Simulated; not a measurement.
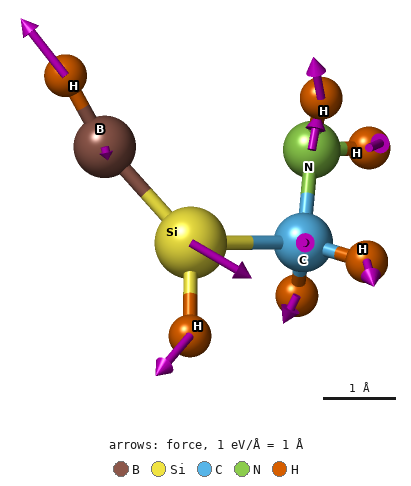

Starting geometry of CH$_{6}$BNSi with the computed forces as purple arrows. The picture is a ball-and-stick view, seen at a tilt.

The run prepares the start of a later molecular dynamics calculation, from a guessed geometry.

Method: RKS PBE/6-31G.

Input
```yaml
crystal:
  periodic: [false, false, false]
  atoms:
    - { symbol: B, position_ang: [-1.47951, 1.35719, -1.11046] }
    - { symbol: Si, position_ang: [-1.28536, 0.16472, 0.24293] }
    - { symbol: C, position_ang: [0.366, -0.77041, 0.48014] }
    - { symbol: "N", position_ang: [1.37254, -0.16519, -0.38212] }
    - { symbol: H, position_ang: [-1.47205, 2.34124, -1.71293] }
    - { symbol: H, position_ang: [-2.2234, -0.44854, 1.19437] }
    - { symbol: H, position_ang: [0.25414, -1.81172, 0.16404] }
    - { symbol: H, position_ang: [0.66781, -0.79358, 1.54144] }
    - { symbol: H, position_ang: [2.25393, -0.66649, -0.31939] }
    - { symbol: H, position_ang: [1.54591, 0.79279, -0.09801] }
basis:
  gaussian: { orbitals: "6-31G" }
hamiltonian:
  xc: pbe
relax:
  f_tol: 0.02
  max_steps: 40
```

Launched with:
```bash
dft run input.yaml --threads 1 --pin off --max-ram 2048MiB --backend cpu --events-out ev --progress --plain --runs-dir out
```

### What follows when this structure is relaxed?

It isn't relaxed: the largest force vector, on H5, is 1.03 eV/Å. The final displacements have little in common with the starting forces (cosine between the two patterns −0.07). The largest move after the best rigid fit is that of H9, 1.41 Å. By element the largest moves are H 1.41 Å, B 1.01 Å, N 0.69 Å, Si 0.39 Å, C 0.19 Å. Near-neighbour distances that change, for instance: B1–N4 3.314 → 1.643 Å, C3–N4 1.457 → 1.562 Å, B1–Si2 1.814 → 1.886 Å, Si2–C3 1.913 → 1.984 Å. New bonds form: B1–N4 (3.31 → 1.64 Å). Among the angles between lasting bonds that change: B1–Si2–C3 120.4° → 79.4°, Si2–C3–N4 108.7° → 88.8°, C3–Si2–H6 105.5° → 123.4°. Among other motions, torsion angles change about C3–N4 by about 55°. Over 17 accepted moves (18 points after the start) the energy falls by 163.3 kJ/mol. The largest force component goes from 0.88 to 0.019 eV/Å. The line search rejected the trial step at point 11 of the run, counted from 0. Cost: 32 s on 1 thread of Intel(R) Xeon(R) 6975P-C (Granite Rapids), on a shared host, peak memory 0.18 GiB.
